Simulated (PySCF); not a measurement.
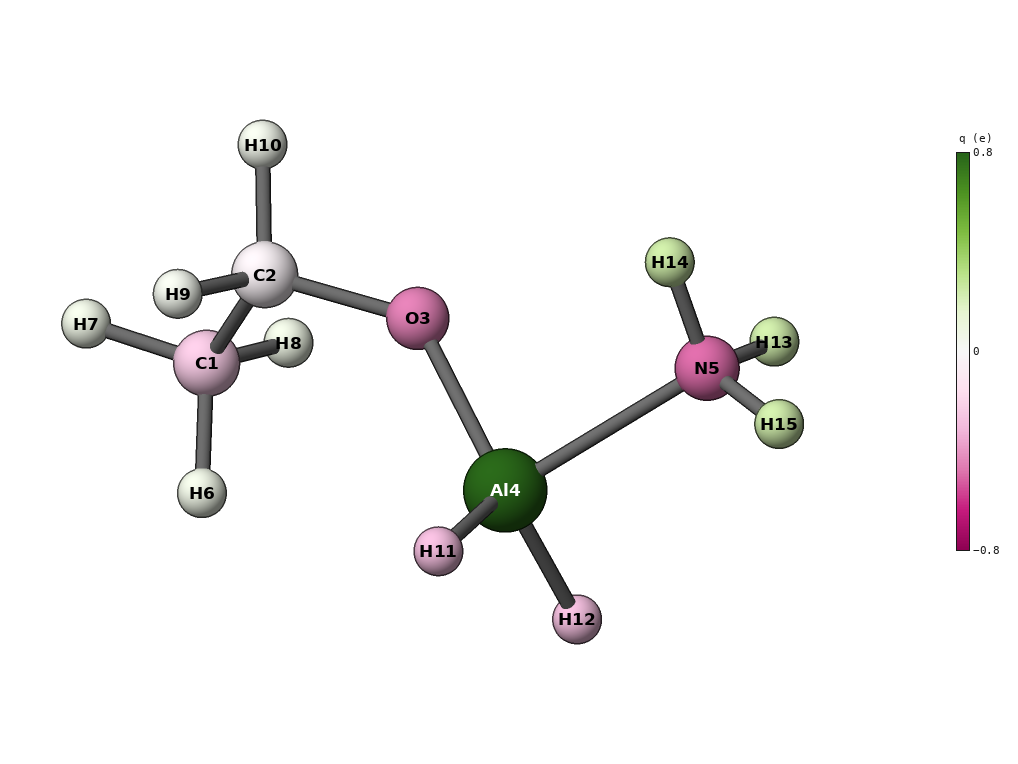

Atoms are coloured by their Mulliken charges. The computed structure is the end point of a PBE0-D3(BJ)/def2-SVP optimisation. No frequency run is at hand to confirm it as a minimum. Method: PBE0/STO-3G, gas phase (PySCF 2.14.0).

Q: Which atom carries the highest charge (most positive or least negative)?

A: Al4 (0.79 e).

Q: And the lowest?

A: N5 (−0.50 e).

Give the Mulliken charges atom by atom.

| atom | value (e) |
| --- | --- |
| C1 | −0.24 |
| C2 | −0.04 |
| O3 | −0.45 |
| Al4 | 0.79 |
| N5 | −0.50 |
| H6 | 0.07 |
| H7 | 0.07 |
| H8 | 0.07 |
| H9 | 0.04 |
| H10 | 0.05 |
| H11 | −0.29 |
| H12 | −0.29 |
| H13 | 0.24 |
| H14 | 0.24 |
| H15 | 0.24 |

Mulliken values depend strongly on the basis set and can even reverse the polarity of a bond.

Timing: the PBE0/STO-3G NMR shielding run behind this (15 atoms in its input) took 2.9 s on one thread of Arm Neoverse V2, with a peak memory of 0.5 GiB. The host was shared with other jobs, which can slow a run.
